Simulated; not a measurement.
# Barriers and T(E) in Si/CoSi2, part 5 of 5

Wanted: barrier heights, local density of states and T(E) for Si/CoSi2. The semiconductor is Si diamond(111), undoped, with its far face capped by hydrogen, and the metal is CoSi2 fluorite(111) turned by 180 degrees (type B), in direct contact. After relaxation the nearest pair at the metal is Si–Si at 2.39 Å, along the normal. The common net has a side of 3.868 Å, which strains the semiconductor by +0.0 % and the metal by +2.1 %, against typed lattice constants near PBE's. The first steps treat the bulk crystals alone.

PBE DFT, plane waves, PAW files (the session's first sound run).

So far. Step 5 (The contact's transmission, atomic planes in the …): The semiconductor's channels close between -0.25 and +0.40 eV. In the worse lead the potential repeats within 12 meV, which the program lets pass. Step 6 (T(E) from the semiconductor into the metal, atomic …): The semiconductor's channels close between -0.30 and +0.40 eV. In the worse lead the potential repeats within 9 meV, which the program lets pass.

### Step 7. The first cell with another functional, cutoff 500 eV

This step: r2SCAN DFT, plane waves, PAW files; ballistic transmission by layer matching between semi-infinite leads.

System of this step: Si/CoSi2. The cell holds 54 atoms: 44 Si, 9 Co and 1 H. Cell: a = 3.868 Å, b = 3.868 Å, c = 96.237 Å, α = 90.0°, β = 90.0°, γ = 120.0°. Regions: left electrode, 20 atoms (20 Si); barrier, 6 atoms (6 Si); right electrode, 27 atoms (18 Si and 9 Co). Vacuum lies along c.

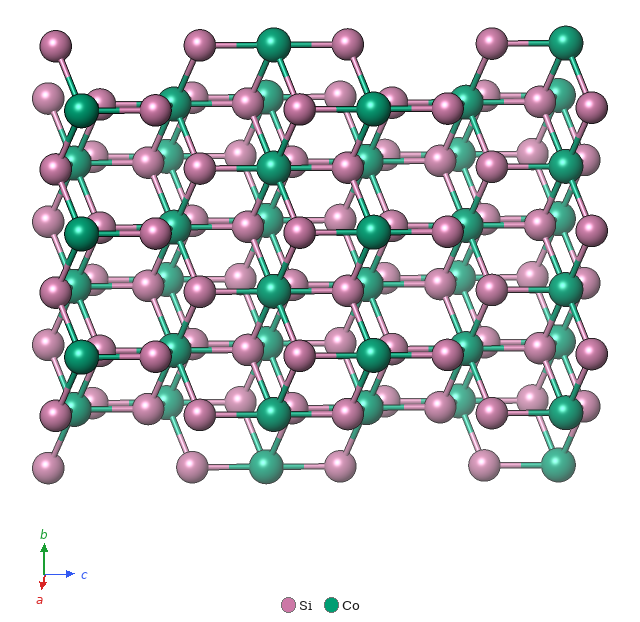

The cell of this step (silicon pink, cobalt teal, hydrogen orange). Drawn is a stretch of 17 Å of the 68 Å that the atoms span along c, seen along the normal of the bc plane, with neighbouring cells across it.

r2SCAN opens the gap somewhat, so the first cell is run again with it to see how the barriers share the change.

File input.yaml:

```yaml
crystal:
  lattice:
    - [3.868, 0.0, 0.0]
    - [-1.934, 3.3497862618, 0.0]
    - [0.0, 0.0, 96.2372199901]
  atoms:
    - { symbol: Si, position: [0.66666667, 0.33333333, 0.1610603465] }
    - { symbol: Si, position: [0.0, 0.0, 0.1692641216] }
    - { symbol: Si, position: [0.0, 0.0, 0.1938754467] }
    - { symbol: Si, position: [0.33333333, 0.66666667, 0.2020792217] }
    - { symbol: Si, position: [0.33333333, 0.66666667, 0.2266905468] }
    - { symbol: Si, position: [0.66666667, 0.33333333, 0.2348943218] }
    - { symbol: Si, position: [0.66666667, 0.33333333, 0.2595056469] }
    - { symbol: Si, position: [0.0, 0.0, 0.267709422] }
    - { symbol: Si, position: [0.0, 0.0, 0.2923207471] }
    - { symbol: Si, position: [0.33333333, 0.66666667, 0.3005245221] }
    - { symbol: Si, position: [0.33333333, 0.66666667, 0.3251358472] }
    - { symbol: Si, position: [0.66666667, 0.33333333, 0.3333396222] }
    - { symbol: Si, position: [0.66666667, 0.33333333, 0.3579509473] }
    - { symbol: Si, position: [0.0, 0.0, 0.3661547224] }
    - { symbol: Si, position: [0.0, 0.0, 0.3907660475] }
    - { symbol: Si, position: [0.33333333, 0.66666667, 0.3989698225] }
    - { symbol: Si, position: [0.33333333, 0.66666667, 0.4235811476] }
    - { symbol: Si, position: [0.66666667, 0.33333333, 0.4317849226] }
    - { symbol: Si, position: [0.66666667, 0.33333333, 0.4563869968] }
    - { symbol: Si, position: [0.0, 0.0, 0.4645853872] }
    - { symbol: Si, position: [0.0, 0.0, 0.4891962349] }
    - { symbol: Si, position: [0.33333333, 0.66666667, 0.4973889592] }
    - { symbol: Si, position: [0.33333333, 0.66666667, 0.5220023873] }
    - { symbol: Si, position: [0.66666667, 0.33333333, 0.5301923009] }
    - { symbol: Si, position: [0.66666667, 0.33333333, 0.5548480286] }
    - { symbol: Si, position: [0.0, 0.0, 0.5630269763] }
    - { symbol: Si, position: [0.0, 0.0, 0.5878466674] }
    - { symbol: Co, position: [0.66666667, 0.33333333, 0.5943625452] }
    - { symbol: Si, position: [0.33333333, 0.66666667, 0.6007810152] }
    - { symbol: Si, position: [0.66666667, 0.33333333, 0.6172504592] }
    - { symbol: Co, position: [0.33333333, 0.66666667, 0.6248748074] }
    - { symbol: Si, position: [0.0, 0.0, 0.6324991556] }
    - { symbol: Si, position: [0.33333333, 0.66666667, 0.6489685996] }
    - { symbol: Co, position: [0.0, 0.0, 0.6565929478] }
    - { symbol: Si, position: [0.66666667, 0.33333333, 0.664217296] }
    - { symbol: Si, position: [0.0, 0.0, 0.68068674] }
    - { symbol: Co, position: [0.66666667, 0.33333333, 0.6883110882] }
    - { symbol: Si, position: [0.33333333, 0.66666667, 0.6959354365] }
    - { symbol: Si, position: [0.66666667, 0.33333333, 0.7124048805] }
    - { symbol: Co, position: [0.33333333, 0.66666667, 0.7200292287] }
    - { symbol: Si, position: [0.0, 0.0, 0.7276535769] }
    - { symbol: Si, position: [0.33333333, 0.66666667, 0.7441230209] }
    - { symbol: Co, position: [0.0, 0.0, 0.7517473691] }
    - { symbol: Si, position: [0.66666667, 0.33333333, 0.7593717173] }
    - { symbol: Si, position: [0.0, 0.0, 0.7758411613] }
    - { symbol: Co, position: [0.66666667, 0.33333333, 0.7834655095] }
    - { symbol: Si, position: [0.33333333, 0.66666667, 0.7910898578] }
    - { symbol: Si, position: [0.66666667, 0.33333333, 0.8075593018] }
    - { symbol: Co, position: [0.33333333, 0.66666667, 0.81518365] }
    - { symbol: Si, position: [0.0, 0.0, 0.8228079982] }
    - { symbol: Si, position: [0.33333333, 0.66666667, 0.8392774422] }
    - { symbol: Co, position: [0.0, 0.0, 0.8469017904] }
    - { symbol: Si, position: [0.66666667, 0.33333333, 0.8545261386] }
    - { symbol: H, position: [0.66666667, 0.33333333, 0.1454738614] }
kpoints:
  mp_grid: { grid: [8, 8, 1] }
scf:
  occupations: { method: fermi_dirac, width: 0.1 }
  max_iter: 150
hamiltonian:
  xc: r2scan
efield:
  axis: 3
  dipole_correction: true
output:
  transmission:
    kmesh: [12, 12]
    e_range: [-2.5, 2.5]
    de: 0.05
    leads: [[8, 10], [39, 42]]
  dos: { projected: true, e_range: [-6, 5], de: 0.05 }
  write_potential: true
  write_density: true
  volumetric_format: npy
```

Command:

```
dft run input.yaml --threads 8 --pin off --max-ram 24576MiB --backend cpu --events-out ev --progress --plain --runs-dir out
```

Numbers of over 12 decimals in the logs are rounded to 6 here.

Output:

```text
[...]
Crystal: 54 atoms, lattice volume = 1246.943 Å³
Basis set: ecut = 500 eV, 31425 PW (Γ), exchange–correlation on 120×120×2880 points (64 copies of the dense FFT grid, shifted against one another)
Bands: 219, of which v1, the nominal top of the filled ones, is band 165 counted from 1 (164 counted from 0)
Symmetry: 6 space group operations
[...]
k-points: 10 of 64 (time reversal used)
[...]
SCF iter   1: F=—  HF=-74326.232766 eV  |F-HF|=—  |Δ(HF+E_count)|=         —  Δρ=1.19e-2  dr2=1.28e1  dr2_τ=6.86e-1  ethr=1.77e-3  p=-0.068 e·Å  D=-9.92e-3 V/Å  ΔV_dip=0.96 eV  dr2_dipole=2.27e0  V_vac-E_F(+/−)=4.80/3.85 eV  ⟨swp⟩=9.2  Hψ=11980  notcnv=0  defer=124
[...]
SCF iter  20: F=-74326.918319 eV  HF=-74326.918319 eV  |F-HF|=1.18e-8  |Δ(HF+E_count)|=   6.58e-9  Δρ=7.63e-7  dr2=4.76e-8  dr2_τ=6.27e-10  ethr=3.03e-11  p=-0.048 e·Å  D=-6.94e-3 V/Å  ΔV_dip=0.67 eV  dr2_dipole=6.97e-10  V_vac-E_F(+/−)=5.12/4.45 eV  ⟨swp⟩=20.3  Hψ=10173  notcnv=0
SCF 1 converged in 20 iterations: F = -74326.918319 eV  dr2 = 4.76e-8
[...]
transmission: 112 of 1064 steps passed
transmission: 224 of 1064 steps passed
[...]
transmission: 1064 of 1064 steps passed
[...]
SCF converged after 20 iterations
Free energy (F): -74326.918319 eV
[...]
Internal energy: -74326.561980 eV  (E = F + TS)
E sigma→0 (E₀):  -74326.740150 eV
Entropy (-TS):   -0.356339 eV (-6.599 meV/atom)
Fermi energy:    4.817990 eV
Dipole field:    D = -0.006924 V/Å  (p = -0.047713 e·Å, saw-weighted, corrected)
Work function:   Φ+ = 5.1147 eV   Φ− = 4.4483 eV
[...]
--- Band table (eV; the first three rows and the last of 10) ---
  k-point 0: bands = [... 161 lower, 6.1660, 6.3019, 6.3467, 6.3986, 6.4621, 6.5299, 6.5461, 6.5461, ... 50 higher]
  k-point 1: bands = [... 161 lower, 5.7607, 5.8916, 5.9742, 6.2737, 6.3926, 6.4262, 6.5364, 6.6748, ... 50 higher]
  k-point 2: bands = [... 161 lower, 4.7114, 4.7344, 5.0348, 5.3552, 5.3659, 5.6687, 5.8354, 5.8862, ... 50 higher]
  k-point 9: bands = [... 161 lower, 3.9303, 4.0688, 4.2037, 4.3035, 4.3078, 4.3446, 4.3506, 4.9095, ... 50 higher]
--- Transmission ---
  basis      : 139 plane waves across, 56 finite elements along
  points     : 19, standing for a mesh of 12 x 12
[...]
channels       : 0.000000e0 a spin
[...]
slowest decay  : 0.0835 /Å at (0.0000, 0.0000)
[...]
channels       : 1.270833e0 a spin
[...]
slowest decay  : 0.0934 /Å at (0.4167, 0.0833)
  junction   : crystal 0 to crystal 1, 36.03 to 67.77 Å
    transmission   : 0.000000e0 a spin
[...]
```

Elapsed: 6.3 min, on 8 threads of Arm Neoverse V2, shared host; peak memory 14 GiB; 47 min of CPU time.

Numbers from this step:

| Quantity | Value |
| --- | --- |
| free energy | -74326.9183 eV |
| Fermi energy | 4.818 eV |
| potential step in the lower lead | 8.5 meV |
| potential step in the upper lead | 8.7 meV |
| work function, upper face | 5.115 eV |
| work function, lower face | 4.448 eV |
| dipole moment | -0.04771 e·Å |
| dipole field | -0.006924 V/Å |

One spin. Table of transmission, zone mean by energy, zero at the Fermi level:

| energy (eV) | transmission, zone mean |
| --- | --- |
| -2.5000 | 0.708 |
| -2.2500 | 0.678 |
| -2.0000 | 0.662 |
| -1.8000 | 0.762 |
| -1.7500 | 0.688 |
| -1.5500 | 0.765 |
| -1.5000 | 0.511 |
| -1.2500 | 0.145 |
| -1.0500 | 0.231 |
| -1.0000 | 0.167 |
| -0.7500 | 0.137 |
| -0.5000 | 0.0500 |
| -0.2500 | 0 |
| 0.0000 | 0 |
| 0.2500 | 0 |
| 0.5000 | 0 |
| 0.7500 | 0.0405 |
| 1.0000 | 0.0128 |
| 1.2500 | 0.116 |
| 1.3000 | 0.119 |
| 1.5000 | 0 |
| 1.7500 | 0.187 |
| 2.0000 | 0.289 |
| 2.2500 | 0.506 |
| 2.5000 | 0.799 |

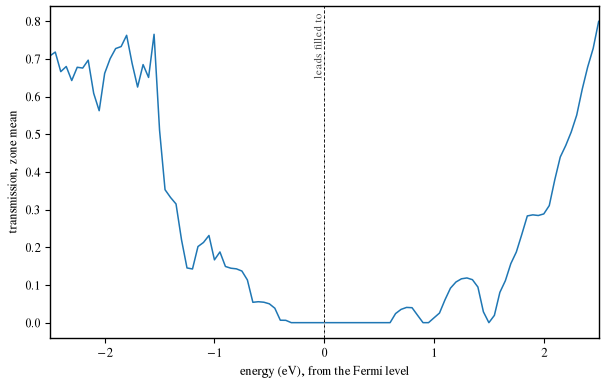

Transmission, zone mean against energy.

One spin. Table of open channels, zone mean by energy, zero at the Fermi level:

| energy (eV) | lower lead | upper lead |
| --- | --- | --- |
| -2.500 | 1.72 | 1.15 |
| -2.000 | 1.51 | 1.53 |
| -1.500 | 0.938 | 1.53 |
| -1.000 | 0.396 | 1.47 |
| -0.500 | 0.146 | 1.79 |
| 0.000 | 0 | 1.27 |
| 0.500 | 0.0417 | 0.979 |
| 1.000 | 0.458 | 0.611 |
| 1.500 | 0.944 | 0.389 |
| 2.000 | 1.90 | 0.882 |
| 2.500 | 2.38 | 1.59 |

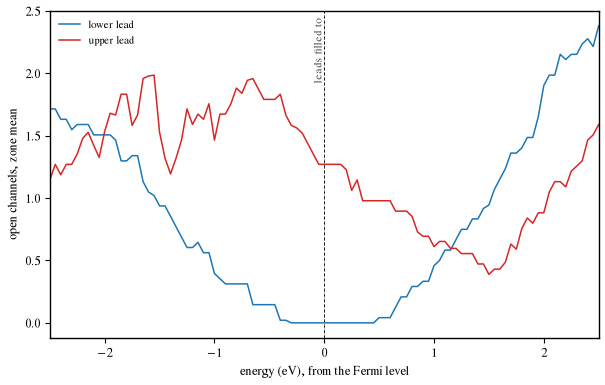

Open channels, zone mean against energy.

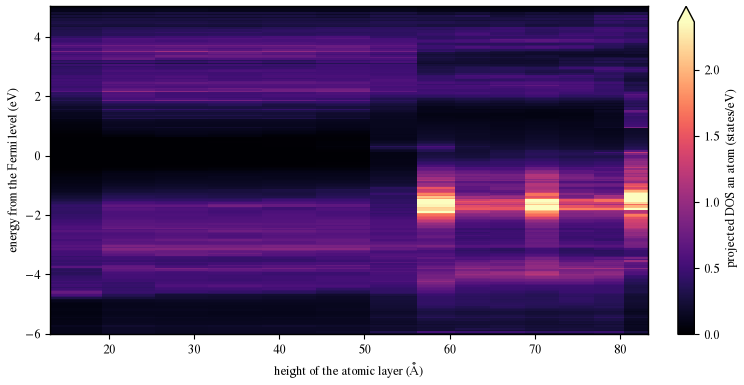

Projected DOS an atom over height of the atomic layer and energy from the Fermi level. Layers: H Si Si Si Si Si Si Si Si Si Si Si Si Si Si Si Si Si Si Si Si Si Si Si Si Si Si Si Co Si Si Co Si Si Co Si Si Co Si Si Co Si Si Co Si Si Co Si Si Co Si Si Co Si; projections on atoms miss part of the total, and the computed bands can run out at the top of the range; a column is the mean of 4 neighbouring layers, the last of those left over.

The semiconductor's channels close between -0.35 and +0.50 eV. In the worse lead the potential repeats within 8.7 meV, which the program lets pass.

### Step 8. A check of the settings

This step: PBE DFT, plane waves, PAW files; ballistic transmission by layer matching between semi-infinite leads; changed: output.transmission.leads = [[0, 27], [1, 53]].

The setting was drawn as a possible misstep, on purpose. Where the input is shown as a difference, that is against the step before, not the twin.

Edit input.yaml of step 7 so:

```diff
@@ -66,3 +66,3 @@
 hamiltonian:
-  xc: r2scan
+  xc: pbe
 efield:
@@ -75,3 +75,3 @@
     de: 0.05
-    leads: [[8, 10], [39, 42]]
+    leads: [[0, 27], [1, 53]]
   dos: { projected: true, e_range: [-6, 5], de: 0.05 }
```

Output:

```text
Error: inconsistent input (output.transmission.leads, crystal): the sites of the lead [0, 27] differ in their species, or no multiple of their step up to half the cell repeats the moments and Hubbard potentials there.
List the leads and leave barriers out. Name each by two sites of one ion a step apart, counted from 0. A search, which can't tell a lead from a barrier or a film with its gap, finds:
  [12, 14]  Si2, period 3.1580 Å from a height of 32.87 Å
  [39, 42]  Si2Co1, period 3.0525 Å from a height of 67.77 Å
```

It took 0.06 s on 8 threads; peak memory 0.093 GiB.

The program refused the input before any cycle.

The program's message: “Error: inconsistent input (output.transmission.leads, crystal): the sites of the lead [0, 27] differ in their species, or no multiple of their step up to half the cell repeats the moments and Hubbard …”

The change that led to it: output.transmission.leads = [[0, 27], [1, 53]].

### Step 9. What came out

```yaml
valence_edge_of_the_semiconductor_lead_against_the_fermi_level_6_planes: -0.25 eV
conduction_edge_of_the_semiconductor_lead_against_the_fermi_level_6_planes: +0.40 eV
valence_edge_of_the_semiconductor_lead_against_the_fermi_level_10_planes: -0.30 eV
conduction_edge_of_the_semiconductor_lead_against_the_fermi_level_10_planes: +0.40 eV
valence_edge_of_the_semiconductor_lead_against_the_fermi_level_r2scan: -0.35 eV
conduction_edge_of_the_semiconductor_lead_against_the_fermi_level_r2scan: +0.50 eV
```

In words: The metal's Fermi level lies in the gap of the semiconductor, 0.40 eV under the first conduction channel and 0.25 eV over the last valence one, as read in the lead, away from the contact; bands can bend on the way there. The edges are read from the typed mesh and energy grid, to 0.05 eV at best. Adding 4 atomic planes to the layer under the metal moves the conduction edge by +0.00 eV, about one grid step or less. r2SCAN moves the edges to -0.35 and +0.50 eV, 0.85 eV apart on the grid against 0.65 eV. The semiconductor is undoped and only a few nanometres thick, with its far face capped by hydrogen. A semilocal functional narrows gaps, and the two barriers add up to the gap, so their sum is too small. No spin-orbit coupling, phonons, disorder or image charges enter; the interfaces are ordered, one cell wide and lattice-matched by strain. Semilocal gaps are too small, which can bring a band edge of the barrier nearer to the Fermi level than it is.

[Logs are printed without paths, hosts, clocks, repeated set-up lines and the standing remarks that a program may print on its own settings, such as how far it seeks lower states.]

[Hosts, paths, dates, database ids (printed as entryN), source tags and the programs' standing remarks are cut or masked in the printed files.]
